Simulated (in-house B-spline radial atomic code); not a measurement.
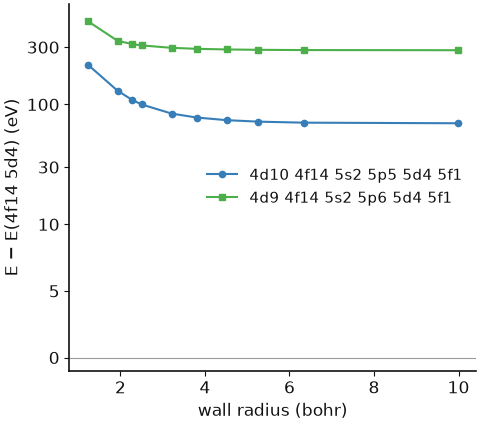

The rhenium ion Re³⁺ in the configuration [Xe] 4f14 5d4. It is put inside a hard spherical wall of varying radius. Theory: scalar-relativistic (spin-free one-electron X2C) PBE, spherical fractional occupations, Fermi nucleus, hard spherical wall, basis-set limit (computed with an in-house B-spline radial code). The runs are spin-unpolarised. The plot shows the energy of other fillings against the starting one at the same radius, on a scale that is linear within ±10 eV and logarithmic beyond.

> Which of the fillings is lower at each radius?

Against 4f14 5d4: 4d10 4f14 5s2 5p5 5d4 5f1 lies 69.6 eV above it at 9.98 bohr and never crosses it, ending at 214.2 eV at 1.23 bohr; 4d9 4f14 5s2 5p6 5d4 5f1 lies 283.1 eV above it at 9.98 bohr and never crosses it, ending at 493.6 eV at 1.23 bohr. At the tightest wall the lowest of the fillings run is 4f14 5d4; others weren't tried.

Timing: 30 timed runs behind this took 0.08 to 0.14 s of wall time each (median 0.1 s), on one thread (processor not recorded).
